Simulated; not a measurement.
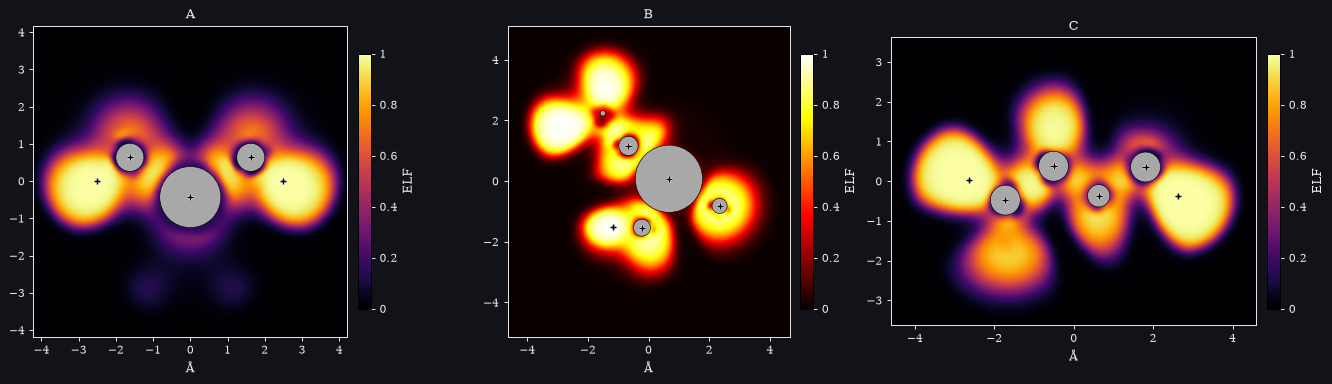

The ELF of 3 systems, each on a plane through atoms (crosses mark nuclei in the plane; grey discs cover the cores).

Computed with RKS PBE0-D4/def2-TZVPP.

System 1: CH4ClF2MoNO (SMILES C[N]=[Mo]([OH])([F])([F])[Cl]), the plane of atoms Mo3, O4 and H11. Geometry: PBE0-D4/def2-TZVP; core potentials replace the inner electrons of Mo.

```xyz
11

C     0.9927   -1.5226   -0.5656
N     0.1188   -0.4565   -0.2927
Mo   -0.5111    1.0899    0.1149
O    -1.8851    0.5976    1.2390
F    -0.9775    1.5475   -1.6053
F    -0.8200    2.9258    0.5074
Cl    1.4915    1.5125    1.1445
H     1.1292   -1.6417   -1.6454
H     1.9656   -1.3094   -0.1040
H     0.6024   -2.4582   -0.1521
H    -2.0411   -0.3417    1.3801
```

System 2: C3H9FGe (SMILES [CH3][Ge]([CH3])([CH3])[F]), the plane of atoms C1, Ge2 and C3. Geometry: PBE0-D4/def2-TZVP.

```xyz
14

C    -1.7975    0.5123    0.2041
Ge    0.0885    0.2941   -0.2074
C     1.2371    0.4099    1.3551
C     0.4605   -1.2505   -1.3254
F     0.5094    1.6883   -1.1932
H    -1.9582    1.4448    0.7467
H    -2.1543   -0.3156    0.8204
H    -2.3823    0.5384   -0.7164
H     1.0548    1.3449    1.8866
H     2.2851    0.3774    1.0545
H     1.0437   -0.4216    2.0361
H     0.2321   -2.1751   -0.7910
H     1.5136   -1.2635   -1.6094
H    -0.1454   -1.2132   -2.2316
```

System 3: C3H4F4O (SMILES FCOC(F)C(F)F), the plane of atoms O3, C2 and H9. Geometry: PBE0-D4/def2-TZVP.

```csv
atom,x (Å),y (Å),z (Å)
F,-1.0287,-2.2022,0.4479
C,-0.7664,-1.1412,1.2763
O,0.2234,-0.3391,0.7335
C,-0.1546,0.3823,-0.3697
F,-0.9561,1.4389,-0.0044
C,1.0866,0.9537,-1.0396
F,1.7939,-0.0562,-1.5890
F,1.8647,1.5819,-0.1411
H,-0.3746,-1.5227,2.2185
H,-1.7021,-0.5913,1.4137
H,-0.7181,-0.2239,-1.0876
H,0.8089,1.6644,-1.8247
```

Match each panel to its system.

Panel A is system 2, C3H9FGe: the plane holds C, Ge and H. C–Ge (1.94 Å): the ELF peaks at about 0.90 in the valence shell of C, 0.7 Å from its nucleus, and is about 0.70 at the midpoint. Panel B is system 1, CH4ClF2MoNO: the plane holds N, Mo, O, F and H. Mo–N (1.72 Å): the ELF peaks at about 0.75 in the valence shell of N, 0.5 Å from its nucleus, and drops to about 0.35 between the two atoms. Panel C is system 3, C3H4F4O: the plane holds C, O and H. C–O (1.37 Å): the ELF peaks at about 0.90 between the atoms, as expected for a shared but strongly polarised pair.

Cost: 3 timed runs behind this (PBE0-D4/def2-TZVPP single point; inputs of 11 to 14 atoms) needed 2.4 to 5 s of wall time each, on 4 threads of various AMD EPYC and Arm Neoverse processors. Launch command: `dft run in.yaml --threads 4 --pin off --events-out ev --progress --plain --max-ram 11315MiB`. The hosts were shared with other jobs. The program was a development build.
